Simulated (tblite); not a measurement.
**C2H4BrF: geometry relaxation**

- system: C2H4BrF
- method: GFN2-xTB geometry optimisation, gas phase (tblite 0.8.0)

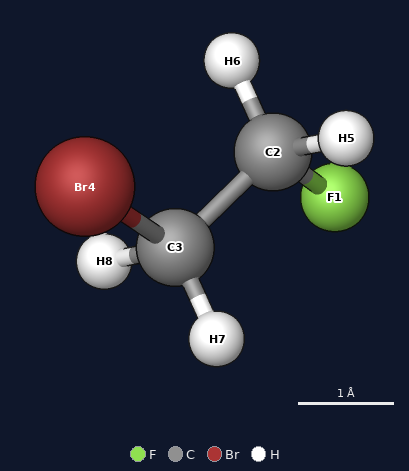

**Figure 1.** The starting structure (ball-and-stick view, seen at a tilt; atoms are numbered from 1 in the order of the input).

Input file
```
{"job": {"xc": "GFN2-xTB", "basis": "xTB", "kind": "relax"}, "charge": 0, "multiplicity": 1}
F      1.585500    -0.906000    -0.129500
C      0.758700     0.184500    -0.003800
C     -0.662700    -0.289500    -0.019400
Br    -1.877100     1.233400     0.157700
H      1.012800     0.670400     0.958200
H      0.980100     0.869100    -0.816900
H     -0.882400    -0.975800     0.792200
H     -0.905700    -0.776800    -0.962900
```

The first line tells a small driver script what to run in tblite; the rest is the geometry in Å.

Run on 1 CPU thread, shared host.

Launched with:
```bash
OMP_NUM_THREADS=1 python <driver script> task.json out
```

The program's output
```
step      E/eV     max force
  0    -411.73340    0.822
  1    -411.74460    0.183
  2    -411.74590    0.083
  3    -411.74662    0.071
  4    -411.74686    0.069
  5    -411.74704    0.031
  6    -411.74704    0.031
  7    -411.74708    0.022
  8    -411.74715    0.026
  9    -411.74718    0.023
 10    -411.74725    0.024
 11    -411.74727    0.018
 12    -411.74730    0.014
 13    -411.74731    0.014
 14    -411.74733    0.014
 15    -411.74734    0.007
 16    -411.74734    0.007
 17    -411.74735    0.006
 18    -411.74735    0.006
 19    -411.74735    0.002
```

Trajectory as extended XYZ (Å, eV, eV/Å), 12 frames, from step=0 to step=19
```
8
Properties=species:S:1:pos:R:3:forces:R:3 step=0 energy=-411.73340
F     1.5855   -0.9060   -0.1295   -0.0070   0.1130  -0.0440
C     0.7587    0.1845   -0.0038    0.4690   0.0740   0.6710
C    -0.6627   -0.2895   -0.0194   -0.6490   0.0080  -0.2180
Br   -1.8771    1.2334    0.1577    0.1580  -0.1490   0.0030
H     1.0128    0.6704    0.9582   -0.0530  -0.1470  -0.2480
H     0.9801    0.8691   -0.8169    0.0550   0.1000  -0.2690
H    -0.8824   -0.9758    0.7922    0.0330  -0.0140   0.1830
H    -0.9057   -0.7768   -0.9629   -0.0060   0.0150  -0.0790
8
Properties=species:S:1:pos:R:3:forces:R:3 step=1 energy=-411.74460
F     1.5854   -0.9044   -0.1301    0.0360   0.0610  -0.0040
C     0.7654    0.1856    0.0058    0.0020   0.0050  -0.0160
C    -0.6720   -0.2894   -0.0225   -0.1690   0.0660   0.0270
Br   -1.8749    1.2313    0.1577    0.0960  -0.0890   0.0030
H     1.0121    0.6683    0.9547    0.0350  -0.0010   0.0840
H     0.9809    0.8705   -0.8208    0.0220  -0.0340  -0.0400
H    -0.8819   -0.9760    0.7948    0.0020   0.0170   0.1000
H    -0.9058   -0.7766   -0.9641   -0.0230  -0.0230  -0.1540
8
Properties=species:S:1:pos:R:3:forces:R:3 step=3 energy=-411.74662
F     1.5869   -0.9017   -0.1304    0.0150   0.0380   0.0010
C     0.7649    0.1861    0.0062   -0.0550   0.0100  -0.0050
C    -0.6783   -0.2881   -0.0227    0.0370  -0.0570  -0.0210
Br   -1.8711    1.2280    0.1580    0.0170   0.0000   0.0100
H     1.0134    0.6679    0.9576    0.0040  -0.0160   0.0170
H     0.9818    0.8691   -0.8227    0.0030  -0.0300  -0.0040
H    -0.8819   -0.9749    0.7990   -0.0080   0.0390   0.0210
H    -0.9067   -0.7769   -0.9695   -0.0130   0.0170  -0.0200
8
Properties=species:S:1:pos:R:3:forces:R:3 step=5 energy=-411.74704
F     1.5881   -0.8988   -0.1303    0.0150   0.0120   0.0030
C     0.7627    0.1866    0.0064    0.0140  -0.0060   0.0050
C    -0.6785   -0.2905   -0.0239    0.0250  -0.0160  -0.0080
Br   -1.8690    1.2270    0.1586    0.0000   0.0140   0.0070
H     1.0137    0.6668    0.9590   -0.0230  -0.0130  -0.0120
H     0.9821    0.8671   -0.8235   -0.0130  -0.0060   0.0020
H    -0.8824   -0.9726    0.8014   -0.0090   0.0110  -0.0010
H    -0.9077   -0.7762   -0.9722   -0.0080   0.0020   0.0040
8
Properties=species:S:1:pos:R:3:forces:R:3 step=6 energy=-411.74704
F     1.5881   -0.8988   -0.1303    0.0150   0.0120   0.0030
C     0.7627    0.1866    0.0064    0.0140  -0.0060   0.0050
C    -0.6785   -0.2905   -0.0239    0.0250  -0.0160  -0.0080
Br   -1.8690    1.2270    0.1586    0.0000   0.0140   0.0070
H     1.0137    0.6668    0.9590   -0.0230  -0.0130  -0.0120
H     0.9821    0.8671   -0.8235   -0.0130  -0.0060   0.0020
H    -0.8824   -0.9726    0.8014   -0.0090   0.0110  -0.0010
H    -0.9077   -0.7762   -0.9722   -0.0080   0.0020   0.0040
8
Properties=species:S:1:pos:R:3:forces:R:3 step=8 energy=-411.74715
F     1.5895   -0.8981   -0.1302    0.0260   0.0000   0.0010
C     0.7634    0.1862    0.0064   -0.0050  -0.0070  -0.0090
C    -0.6771   -0.2913   -0.0242   -0.0140   0.0070   0.0010
Br   -1.8688    1.2278    0.1590    0.0160  -0.0020   0.0030
H     1.0122    0.6660    0.9586   -0.0090   0.0010   0.0120
H     0.9812    0.8668   -0.8234   -0.0040   0.0020  -0.0060
H    -0.8830   -0.9719    0.8013   -0.0040   0.0020   0.0040
H    -0.9083   -0.7762   -0.9721   -0.0050  -0.0030  -0.0050
8
Properties=species:S:1:pos:R:3:forces:R:3 step=10 energy=-411.74725
F     1.5931   -0.8970   -0.1299    0.0090   0.0060   0.0000
C     0.7639    0.1851    0.0059   -0.0100   0.0000  -0.0030
C    -0.6766   -0.2918   -0.0247   -0.0240   0.0040   0.0020
Br   -1.8672    1.2288    0.1598    0.0210  -0.0040  -0.0010
H     1.0096    0.6652    0.9587    0.0030   0.0050   0.0090
H     0.9798    0.8665   -0.8238    0.0050   0.0020  -0.0050
H    -0.8840   -0.9709    0.8016    0.0000  -0.0070   0.0030
H    -0.9095   -0.7763   -0.9723   -0.0040  -0.0060  -0.0060
8
Properties=species:S:1:pos:R:3:forces:R:3 step=12 energy=-411.74730
F     1.5954   -0.8960   -0.1297   -0.0080   0.0110   0.0000
C     0.7637    0.1846    0.0056   -0.0060   0.0050   0.0040
C    -0.6773   -0.2922   -0.0249    0.0010  -0.0090  -0.0010
Br   -1.8652    1.2292    0.1602    0.0120   0.0050  -0.0010
H     1.0082    0.6648    0.9591    0.0030   0.0020  -0.0030
H     0.9792    0.8664   -0.8242    0.0040  -0.0020   0.0030
H    -0.8846   -0.9708    0.8019    0.0000  -0.0090  -0.0010
H    -0.9104   -0.7767   -0.9726   -0.0050  -0.0040  -0.0010
8
Properties=species:S:1:pos:R:3:forces:R:3 step=13 energy=-411.74731
F     1.5958   -0.8954   -0.1297   -0.0100   0.0080   0.0010
C     0.7634    0.1846    0.0056   -0.0020   0.0050   0.0040
C    -0.6777   -0.2924   -0.0250    0.0100  -0.0100  -0.0010
Br   -1.8643    1.2294    0.1602    0.0060   0.0080  -0.0010
H     1.0080    0.6649    0.9592    0.0000   0.0020  -0.0060
H     0.9792    0.8663   -0.8242    0.0010  -0.0010   0.0040
H    -0.8848   -0.9710    0.8020   -0.0010  -0.0080  -0.0020
H    -0.9107   -0.7770   -0.9727   -0.0040  -0.0030   0.0020
8
Properties=species:S:1:pos:R:3:forces:R:3 step=15 energy=-411.74734
F     1.5962   -0.8943   -0.1296   -0.0020  -0.0050   0.0010
C     0.7629    0.1848    0.0057    0.0040  -0.0010   0.0000
C    -0.6777   -0.2933   -0.0251    0.0070  -0.0020   0.0000
Br   -1.8624    1.2302    0.1603    0.0000   0.0060   0.0000
H     1.0075    0.6650    0.9592   -0.0030   0.0040  -0.0030
H     0.9792    0.8662   -0.8241   -0.0050   0.0040   0.0020
H    -0.8851   -0.9718    0.8020    0.0000  -0.0050  -0.0040
H    -0.9116   -0.7775   -0.9729   -0.0010  -0.0020   0.0040
8
Properties=species:S:1:pos:R:3:forces:R:3 step=17 energy=-411.74735
F     1.5963   -0.8941   -0.1295    0.0020  -0.0060   0.0010
C     0.7630    0.1848    0.0057    0.0010  -0.0020  -0.0010
C    -0.6774   -0.2937   -0.0251   -0.0040   0.0040   0.0010
Br   -1.8616    1.2308    0.1603    0.0020   0.0000   0.0000
H     1.0071    0.6654    0.9591   -0.0010   0.0040   0.0010
H     0.9788    0.8664   -0.8240   -0.0030   0.0030   0.0000
H    -0.8852   -0.9723    0.8017    0.0010  -0.0020  -0.0020
H    -0.9120   -0.7779   -0.9727    0.0010   0.0000   0.0010
8
Properties=species:S:1:pos:R:3:forces:R:3 step=19 energy=-411.74735
F     1.5964   -0.8943   -0.1294    0.0000   0.0000   0.0010
C     0.7631    0.1847    0.0057   -0.0010  -0.0010   0.0000
C    -0.6774   -0.2937   -0.0251   -0.0020   0.0010   0.0000
Br   -1.8611    1.2311    0.1602    0.0020  -0.0010   0.0000
H     1.0069    0.6657    0.9590    0.0000   0.0000   0.0000
H     0.9785    0.8667   -0.8239   -0.0010  -0.0010   0.0000
H    -0.8852   -0.9727    0.8014    0.0010   0.0000   0.0000
H    -0.9121   -0.7780   -0.9726    0.0020   0.0010   0.0000
```

Results in brief

| quantity | value |
| --- | --- |
| outcome | converged |
| total energy | −411.7474 eV |
| peak memory | 0.18 GiB |

Time and hardware: the GFN2-xTB geometry optimisation behind this (8 atoms in its input) needed 0.05 s (wall time) on one thread of Arm Neoverse V2. The machine was shared with other jobs, which can slow a run.
